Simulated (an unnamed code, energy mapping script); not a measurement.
# LiTiS2 in the alpha-NaFeO2 structure: exchange couplings from total energies

How strongly do the moments of LiTiS2 in the alpha-NaFeO2 structure couple under PBEsol+U (0.99 eV)? The plan is to run several orders and fit a Heisenberg model.

Method: PBEsol with U = 0.99 eV on Ti d, ortho-atomic projectors; plane waves, U on orthogonalised atomic orbitals unless named otherwise, collinear spin, no spin–orbit coupling, in the unnamed code.

In doubt: warnings of the run leave room for a lower electronic state (step 2), so energies may not be the lowest and differences between runs may mislead.

### 1. Set-up

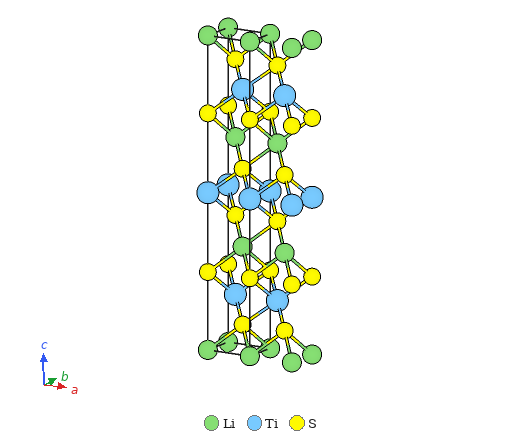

The cell as given, slightly off an axis (lithium green, titanium blue, sulfur yellow). 2×1×1 cells are drawn. This picture shows the conventional cell, with its axes. Bonds to atoms that aren't drawn are left out. Some periodic images of atoms are drawn too.

This cell was built for the study (alpha-NaFeO2 prototype, lattice guessed from radii), not taken from an experiment; the compound need not form in this structure.

The cell was relaxed beforehand in the unnamed code under PBEsol with U = 3 eV on Ti d, ortho-atomic projectors, D3(BJ) dispersion, from parallel moments.

A Hubbard U penalises fractional filling of the shell. It raises the cost of virtual hops to the neighbours, so couplings that rest on such hops usually weaken.

### 2. Probe run

One run in the crystal's own cell, under PBEsol with U = 2.4 eV on Ti d, ortho-atomic projectors, shows which elements keep a moment. Transition or f elements with 0.3 μB or more enter the spin model; moments induced on other atoms do not.

Input file input.yaml:

```yaml
crystal:
  lattice:
    - [1.756498572, 1.014114924, 5.848289079]
    - [-1.756498572, 1.014114924, 5.848289079]
    - [0.0, -2.028229847, 5.84828908]
  atoms:
    - { symbol: Li, position: [0.0, 0.0, 0.0] }
    - { symbol: Ti, position: [0.5, 0.5, 0.5], spin: 1.0 }
    - { symbol: S, position: [0.247756873, 0.247756873, 0.247756873] }
    - { symbol: S, position: [0.752243127, 0.752243127, 0.752243127] }
magnetization:
  spin_polarized: true
kpoints:
  mp_grid: { grid: [9, 9, 9] }
hamiltonian:
  xc: pbesol
  hubbard:
    sites: [{ species: Ti, l: d, u_eff: 2.4 }]
    projectors: ortho-atomic
scf:
  occupations: { method: fermi_dirac, width: 0.05 }
output:
  eigenvalues: true
```

Command:

```console
> dft run input.yaml --threads 4 --pin off --max-ram 8192MiB --backend cpu --events-out ev --progress --plain --runs-dir out
```

Numbers of over 12 decimals in the logs are rounded to 6 here.

Log:

```text
basis.fft_grid_basis auto: the FFT boxes are laid along the combinations [[1, 0, -1], [0, 1, -1], [0, 0, 1]] of the cell's own vectors, 3.513, 3.513 and 6.190 Å long. The dense box has 24×24×45 points. Along the cell's own vectors, as sized, it would have 45×45×45, 3.52 times as many. Of the 12 symmetry operations that the crystal satisfies within crystal.symmetry.tolerance (time reversal apart; of a slab, those that [...]
Engine: dft, aarch64-unknown-linux-gnu
Pseudopotentials: kind: paw
Pseudopotential: Li, paw, valence charge 3, recommended cutoff 420 eV (normal), Li.paw
Pseudopotential: Ti, paw, valence charge 12, recommended cutoff 420 eV (normal), Ti.paw
Pseudopotential: S, paw, valence charge 6, recommended cutoff 420 eV (normal), S.paw
Functional definition: PBEsol
  exchange = pbesol_x
  correlation = pbesol_c
Crystal: 4 atoms, lattice volume = 62.505 Å³
Basis set: ecut = 420 eV, 1231 PW (Γ), FFT grids on a1−a3, a2−a3, a3
Bands: 18, of which v1, the nominal top of the filled ones, is band 14 counted from 1 (13 counted from 0)
Symmetry: 12 space group operations
Space group: R-3m (ITA 166), of the structure as read, at distance tolerance 4.0e-5 Å
Magnetic group: BNS 166.97 (UNI 1327), of the structure as read, at distance tolerance 4.0e-5 Å
k-points: 85 of 729
Non-local potential: Li, projectors of the file, l = 0: 3, l = 1: 2, l = 2: 1
Non-local potential: Ti, projectors of the file, l = 0: 3, l = 1: 2, l = 2: 3, l = 3: 1
Non-local potential: S, projectors of the file, l = 0: 2, l = 1: 2, l = 2: 2
PAW form: soft (Blöchl's): semilocal exchange-correlation on the pseudo side does not see the compensation charge
PAW frozen core: Ti, regenerated for the run's functional, and the local potential with it (the file was generated under x = pbe(κ = 0.804, μ = 0.219515), c = pbe(β = 0.066725))
PAW frozen core: S, regenerated for the run's functional, and the local potential with it (the file was generated under x = pbe(κ = 0.804, μ = 0.219515), c = pbe(β = 0.066725))
PAW one-centre angular grid: Li, 110 points (default); XC on 64 Gauss nodes
PAW one-centre angular grid: Ti, 590 points (default); XC on 64 Gauss nodes
PAW one-centre angular grid: S, 110 points (default); XC on 64 Gauss nodes
Initial density: superposition of atomic densities (chi_scale 0.1, normalization cell, long waves kept (reshape's long-wave potential 0.03 eV rms))
Starting moments: Σ|m| = 1 μB on 1 of 4 sites
Initial wavefunctions: pseudopotential atomic-orbital guess
Functional: x = pbesol(κ = 0.804, μ = 0.123457), c = pbesol(β = 0.046)
[...]
point 1 (+, 4.0e-4 eV away): F - F(close) = -2.331e-4 eV
  point 2 (+, 1.6e-3 eV away): F - F(close) = -9.802e-4 eV
  point 3 (+, 6.4e-3 eV away): F - F(close) = -4.286e-3 eV
  point 4 (+, 2.6e-2 eV away): F - F(close) = -1.773e-2 eV
  point 5 (+, 1.0e-1 eV away): F - F(close) = -5.356e-2 eV
  point 6 (+, 4.1e-1 eV away): F - F(close) = -1.067e-1 eV
  point 7 (+, 1.6e0 eV away): F - F(close) = -8.975e-2 eV
  point 8 (-, 2.6e-2 eV away): F - F(close) = -7.123e-3 eV
  point 9 (-, 1.0e-1 eV away): F - F(close) = -1.318e-2 eV
  point 10 (-, 4.1e-1 eV away): F - F(close) = +3.274e-4 eV
[...]
Starting moments: Σ|m| = 1 μB on 1 of 4 sites; this step starts from the density that it was given
[...]
SCF 2 converged in 9 iterations: F = -4450.468643 eV  dr2 = 1.50e-9
The result is that of the SCF that stage 1 started: 0.12 eV lower in free energy than the state whose close was followed first; 14 iterations were spent on what was left
Symmetry: 4 space group operations
k-points: 205 of 729
[...]
an SCF along what the orbitals of the run's state read of its open shells (or to have them read: on a GPU, or by another smearing), with 8 of the crystal's symmetry operations given up (205 k-points in place of 85), reached no lower state that the run goes on to. This is no proof of a minimum
SCF converged after 9 iterations
Magnetization: 0.9999 μB (14.0000 up, 13.0000 down)
Absolute magnetization: 1.1418 μB (∫|ρ↑−ρ↓|, with the PAW one-centre terms)
Spin contamination: 0.0112 ħ² per cell (⟨S²⟩ above its minimum at these occupations)
Per-site moments (μB) at R_I (Å): [(-0.00255402, 1.040940), (0.794776, 1.021955), (-0.017299, 1.021955), (-0.017299, 1.021955)]
Free energy (F): -4450.468643 eV
Harris-Foulkes:  -4450.468643 eV  (|F-HF|=8.12e-10)
Internal energy: -4450.468598 eV  (E = F + TS)
E sigma→0 (E₀):  -4450.468620 eV
Entropy (-TS):   -0.000045 eV (-0.011 meV/atom)
Fermi energy:    9.045673 eV
--- Per-component energies (eV) ---
  E_band       = -266.535386
  E_kinetic    = 510.992417
  E_local      = -1493.168146  (includes V_loc(G=0)·N_el)
  E_nonlocal   = 33.097462
  E_hartree    = 593.653401
  E_xc         = -302.349620
  E_vxc        = -313.688229  (∫ρ·V_xc dr)
  E_hubbard    = 1.726399  (on-site DFT+U / exact-exchange correction)
  E_vhub       = 0.250667  (the Hubbard potential's part of the band-sum identity)
  E_paw        = -2210.208267  (= ΣΔE_a)
  E_vpaw       = -191.324864  (= ΣTr[D̂ρ^β])
  E_aug_tail   = 0.000137  (compensation charges beyond the density's cutoff)
  E_ewald      = -1584.475663
  E_core_change = 0.263283  (= ΣΔE_core)
  E_smearing   = -0.000045  (= −TS)
  E_closure    = -0.000000  (closes the sum)
  Σ components = -4450.468643   (vs F -4450.468643, Δ=0.00e0)
--- Band table (eV; the first three rows and the last of 170) ---
  k-point 0 ↑: bands = [... 10 lower, 7.6314, 7.8615, 7.8615, 8.1182, 9.4219, 9.4219, 11.5308, 11.5308]
  k-point 1 ↑: bands = [... 10 lower, 6.9813, 7.5261, 7.6150, 8.2434, 9.5883, 9.7324, 11.0450, 11.3868]
  k-point 2 ↑: bands = [... 10 lower, 5.6231, 7.0189, 7.0813, 8.1918, 9.8081, 10.0994, 11.0866, 11.2375]
  k-point 84 ↓: bands = [... 10 lower, 6.2541, 6.9229, 7.3769, 10.1416, 10.3837, 11.5011, 11.5759, 11.8809]
Occupation matrices written to <dir>
```

It took 35 s on 4 threads of Arm Neoverse V2, shared host; peak memory 1.4 GiB; 2.3 min of CPU time.

Spin moment in the sphere by atom:

| atom | spin moment in the sphere (μB) |
| --- | --- |
| Li1 | -0.003 |
| Ti2 | 0.795 |
| S3 | -0.017 |
| S4 | -0.017 |

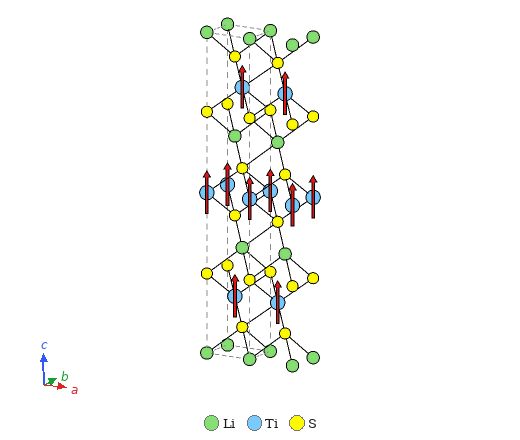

Spin moment in the sphere as arrows, the longest 0.795 μB. Up and down stand for the sign. Arrows give size and sign along the axis of quantisation, drawn up and down the page. Bonds to atoms that aren't drawn are left out. 2×1×1 conventional cells are drawn. Some periodic images of atoms are drawn too.

The run ends ferromagnetic; Ti carries the moments.

### 3. A run to fix the orbital filling

A corrected shell can settle in several orbital fillings. One parallel run, with an occupation width a fifth wider than the orders use, therefore is to supply the occupation matrices. All orders start from them.

Changes to input.yaml since step 2:

```diff
@@ -17,6 +17,6 @@
   hubbard:
-    sites: [{ species: Ti, l: d, u_eff: 2.4 }]
+    sites: [{ species: Ti, l: d, u_eff: 0.99 }]
     projectors: ortho-atomic
 scf:
-  occupations: { method: fermi_dirac, width: 0.05 }
+  occupations: { method: fermi_dirac, width: 0.06 }
 output:
```

Log:

```text
[...]
Crystal: 4 atoms, lattice volume = 62.505 Å³
Basis set: ecut = 420 eV, 1231 PW (Γ), FFT grids on a1−a3, a2−a3, a3
Bands: 18, of which v1, the nominal top of the filled ones, is band 14 counted from 1 (13 counted from 0)
Symmetry: 12 space group operations
[...]
k-points: 85 of 729
[...]
Starting moments: Σ|m| = 1 μB on 1 of 4 sites
[...]
SCF iter   1: F=—  HF=-4451.781504 eV  |F-HF|=—  |Δ(HF+E_count)|=         —  Δρ=2.65e-2 (↑1.71e-2 ↓2.65e-2)  dr2=1.97e0  dr2_m=5.42e-2  M=0.867 μB ∫|m|=1.034 μB  β_m=0.30  ethr=3.10e-3  ⟨swp⟩=5.1  Hψ=14858  notcnv=0
[...]
SCF iter  15: F=-4451.633142 eV  HF=-4451.633142 eV  |F-HF|=1.45e-10  |Δ(HF+E_count)|=   1.86e-8  Δρ=1.54e-6 (↑1.54e-6 ↓9.07e-7)  dr2=5.35e-10  dr2_m=7.89e-10  M=0.888 μB ∫|m|=1.006 μB  ethr=6.42e-11  ⟨swp⟩=1.0  Hψ=8958  notcnv=0
SCF 1 converged in 15 iterations: F = -4451.633142 eV  dr2 = 5.35e-10
[...]
Symmetry: 4 space group operations
k-points: 205 of 729
[...]
SCF 2 converged in 6 iterations: F = -4451.633142 eV  dr2 = 2.01e-9
an SCF from another whole filling of 1 corrected shell (1 electron), with 8 of the crystal's symmetry operations given up (205 k-points in place of 85), reached no lower state that the run goes on to. This is no proof of a minimum. Whole fillings of corrected shells: 1 of 1 tried, 0 with no close
SCF converged after 15 iterations
Magnetization: 0.8877 μB (13.9439 up, 13.0561 down)
Absolute magnetization: 1.0055 μB (∫|ρ↑−ρ↓|, with the PAW one-centre terms)
[...]
Per-site moments (μB) at R_I (Å): [(-0.00294509, 1.040940), (0.674530, 1.021955), (-0.014729, 1.021955), (-0.014729, 1.021955)]
Free energy (F): -4451.633142 eV
[...]
Internal energy: -4451.614783 eV  (E = F + TS)
E sigma→0 (E₀):  -4451.623963 eV
Entropy (-TS):   -0.018358 eV (-4.590 meV/atom)
Fermi energy:    9.137925 eV
[...]
--- Band table (eV; the first three rows and the last of 170) ---
  k-point 0 ↑: bands = [... 10 lower, 7.5814, 7.7988, 7.7988, 8.7135, 8.7135, 9.1917, 11.4754, 11.4754]
  k-point 1 ↑: bands = [... 10 lower, 6.9149, 7.3719, 7.5621, 8.8337, 9.1240, 9.3839, 10.9982, 11.3200]
  k-point 2 ↑: bands = [... 10 lower, 5.5425, 6.8547, 7.0167, 8.7169, 9.5767, 9.7503, 11.0444, 11.1054]
  k-point 84 ↓: bands = [... 10 lower, 6.1739, 6.8219, 7.3036, 9.7881, 10.0843, 10.6034, 11.4152, 11.7402]
Occupation matrices written to <dir>
```

Elapsed: 35 s, on 4 threads; peak memory 1.3 GiB; 2.2 min of CPU time.

Numbers from this step:

```
final state                       : ferromagnetic
electrons in the corrected shells : 2.769 e
largest moment                    : 0.675 μB
```

### 4. Run 1 (parallel; cell A, 8 atoms)

Each cell gets its own parallel run on the same mesh, so that most of the mesh error cancels in the differences.

Input file input.yaml:

```yaml
crystal:
  lattice:
    - [-1.756498572, 3.042344771, -1.0e-09]
    - [-5.269495716, -3.042344771, 1.0e-09]
    - [1.756498572, 1.014114924, 5.848289079]
  atoms:
    - { symbol: Li, position: [0.5, 0.5, 0.0] }
    - { symbol: Li, position: [0.0, 0.0, 0.0] }
    - { symbol: Ti, position: [0.5, 0.0, 0.5], spin: 1.0 }
    - { symbol: Ti, position: [0.0, 0.5, 0.5], spin: 1.0 }
    - { symbol: S, position: [0.5, 0.747756873, 0.743270619] }
    - { symbol: S, position: [0.0, 0.247756873, 0.743270619] }
    - { symbol: S, position: [0.5, 0.252243127, 0.256729381] }
    - { symbol: S, position: [0.0, 0.752243127, 0.256729381] }
magnetization:
  spin_polarized: true
kpoints:
  mp_grid: { grid: [8, 5, 5] }
hamiltonian:
  xc: pbesol
  hubbard:
    sites:
      - { species: Ti, l: d, u_eff: 0.99 }
      - { site: 2, l: d, u_eff: 0.99, starting_ns: [{ spin: up, occupation_matrix: ti2_major }, { spin: down, occupation_matrix: ti2_minor }] }
      - { site: 3, l: d, u_eff: 0.99, starting_ns: [{ spin: up, occupation_matrix: ti2_major }, { spin: down, occupation_matrix: ti2_minor }] }
    projectors: ortho-atomic
    occupation_matrices:
      ti2_major:
        matrix:
          - [0.385, 0.0, 0.0, 0.0, 0.0]
          - [0.0, 0.404, 0.0, 0.0, 0.058]
          - [0.0, 0.0, 0.404, 0.058, 0.0]
          - [0.0, 0.0, 0.058, 0.325, 0.0]
          - [0.0, 0.058, 0.0, 0.0, 0.325]
      ti2_minor:
        matrix:
          - [0.116, 0.0, 0.0, 0.0, 0.0]
          - [0.0, 0.228, 0.0, 0.0, -0.077]
          - [0.0, 0.0, 0.228, -0.077, 0.0]
          - [0.0, 0.0, -0.077, 0.178, 0.0]
          - [0.0, -0.077, 0.0, 0.0, 0.178]
scf:
  occupations: { method: fermi_dirac, width: 0.05 }
output:
  eigenvalues: true
  write_density: true
  write_potential: true
  elf: true
  volumetric_format: npy
```

Log:

```text
[...]
Crystal: 8 atoms, lattice volume = 125.010 Å³
Basis set: ecut = 420 eV, 2463 PW (Γ)
Bands: 36, of which v1, the nominal top of the filled ones, is band 27 counted from 1 (26 counted from 0)
Symmetry: 8 space group operations
[...]
k-points: 65 of 200
[...]
Starting moments: Σ|m| = 2 μB on 2 of 8 sites
[...]
SCF iter   1: F=—  HF=-8903.725183 eV  |F-HF|=—  |Δ(HF+E_count)|=         —  Δρ=2.75e-2 (↑1.85e-2 ↓2.75e-2)  dr2=4.50e0  dr2_m=1.07e-1  M=1.796 μB ∫|m|=2.100 μB  β_m=0.30  ethr=3.10e-3  ⟨swp⟩=6.9  Hψ=20965  notcnv=0
[...]
SCF iter  14: F=-8903.264383 eV  HF=-8903.264383 eV  |F-HF|=2.31e-9  |Δ(HF+E_count)|=   1.24e-7  Δρ=1.77e-6 (↑1.77e-6 ↓6.74e-7)  dr2=2.40e-9  dr2_m=1.27e-9  M=1.768 μB ∫|m|=2.005 μB  ethr=8.37e-11  ⟨swp⟩=1.0  Hψ=13352  notcnv=0
SCF 1 converged in 14 iterations: F = -8903.264383 eV  dr2 = 2.40e-9
[...]
SCF converged after 14 iterations
Magnetization: 1.7680 μB (27.8840 up, 26.1160 down)
Absolute magnetization: 2.0052 μB (∫|ρ↑−ρ↓|, with the PAW one-centre terms)
[...]
Per-site moments (μB) at R_I (Å): [(-0.00297414, 1.040940), (-0.00297414, 1.040940), (0.672209, 1.021955), (0.672209, 1.021955), (-0.014898, 1.021955), (-0.014898, 1.021955), (-0.014898, 1.021955), (-0.014898, 1.021955)]
Free energy (F): -8903.264383 eV
[...]
Internal energy: -8903.242837 eV  (E = F + TS)
E sigma→0 (E₀):  -8903.253610 eV
Entropy (-TS):   -0.021546 eV (-2.693 meV/atom)
Fermi energy:    9.136774 eV
[...]
--- Specified on-site occupations, and those of the state reported ---
  electrons in the specified blocks: 5.5420 specified, 5.5394 found
  site 3 (l=d) ↑: largest change of an orbital's occupation 0.0123; electrons 1.8430 specified, 1.8411 found; spectral distance 0.0123
[...]
site 2 (l=d) ↓: largest change of an orbital's occupation 0.0021; electrons 0.9280 specified, 0.9285 found; spectral distance 0.0017
[...]
--- Band table (eV; the first three rows and the last of 130) ---
  k-point 0 ↑: bands = [... 23 lower, 7.5811, 7.7981, 7.7993, 8.0043, 8.7016, 8.7232, 9.1942, 9.7742, ... 5 higher]
  k-point 1 ↑: bands = [... 23 lower, 6.8798, 7.7399, 7.7412, 8.1967, 8.7098, 8.7314, 9.3658, 9.7737, ... 5 higher]
  k-point 2 ↑: bands = [... 23 lower, 6.5256, 7.6509, 7.6521, 8.4468, 8.7140, 8.7357, 9.4632, 9.7726, ... 5 higher]
  k-point 64 ↓: bands = [... 23 lower, 5.9227, 6.3634, 6.3634, 9.2960, 9.2960, 10.6996, 10.6996, 11.0798, ... 5 higher]
Occupation matrices written to <dir>
```

The job ended after 12 s (4 threads; peak memory 0.89 GiB).

Spin moment in the sphere by atom:

| atom | spin moment in the sphere (μB) |
| --- | --- |
| Li1 | -0.003 |
| Li2 | -0.003 |
| Ti3 | 0.672 |
| Ti4 | 0.672 |
| S5 | -0.015 |
| S6 | -0.015 |
| S7 | -0.015 |
| S8 | -0.015 |

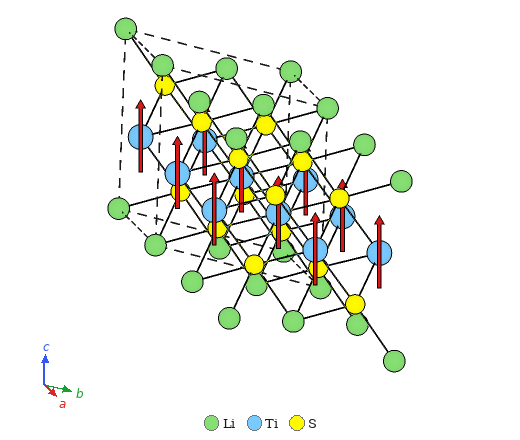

Spin moment in the sphere as arrows, the longest 0.672 μB. Up and down stand for the sign. Arrows give size and sign along the axis of quantisation, drawn up and down the page. 3×1×1 cells are drawn. Some periodic images of atoms are drawn too.

The run ends ferromagnetic.

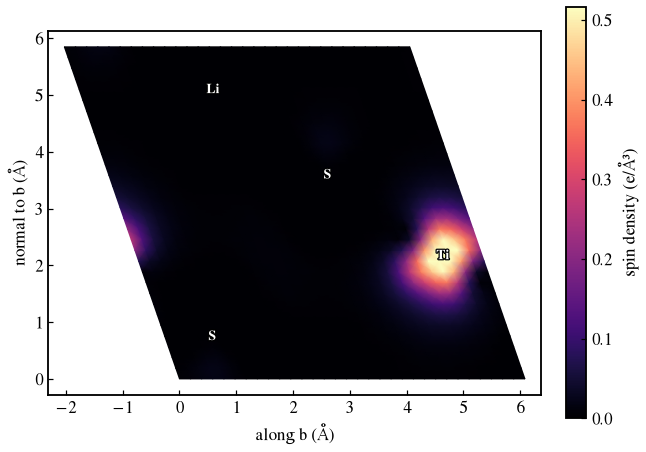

Spin density in the bc plane at fractional x = 0.000, with atoms of Li and Ti and S within 0.2 Å of it. The map starts off the cell's origin, so that atoms lie inside it.

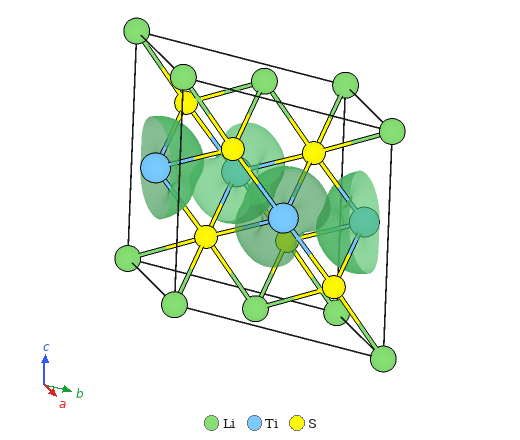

Surface of spin density = 0.028 e/Å³, which holds about 70 % of the integral of its size.

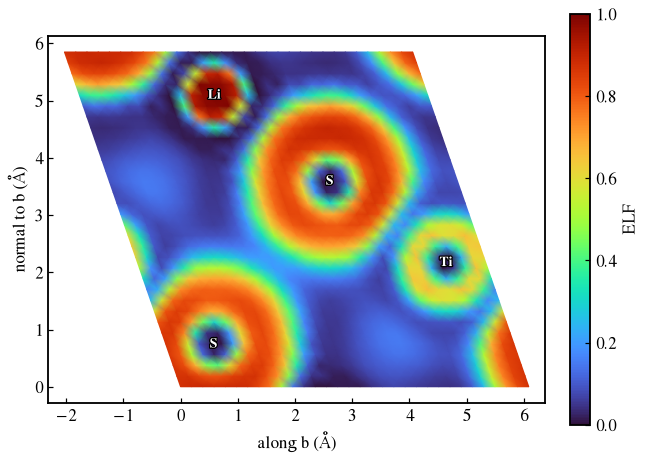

ELF in the bc plane at fractional x = 0.000, with atoms of Li and Ti and S within 0.2 Å of it. It is the smooth field of the valence electrons, not physical close to the nuclei. The map starts off the cell's origin, so that atoms lie inside it.

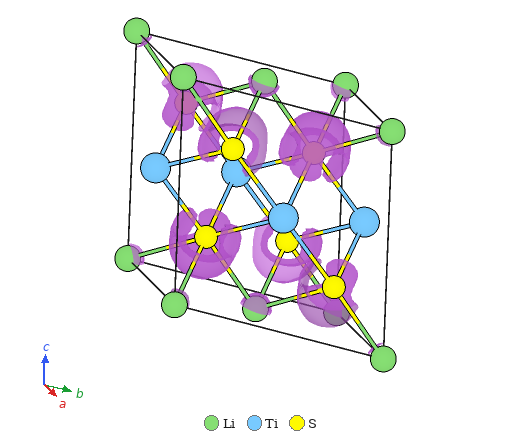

Surface of ELF = 0.85.

[end of part 1 of 3]

[Logs and program files are shortened in this print: banners, set-up blocks, solver, clock and traceback lines can be left out without a mark of their own.]

[Logs are printed without paths, hosts, clocks, repeated set-up lines and the standing remarks that a program may print on its own settings, such as how far it seeks lower states.]

[Hosts, paths, dates, database ids (printed as entryN), source tags and the programs' standing remarks are cut or masked in the printed files.]

[Where a cell is said to come from a database of computed structures, the database is the Materials Project.]
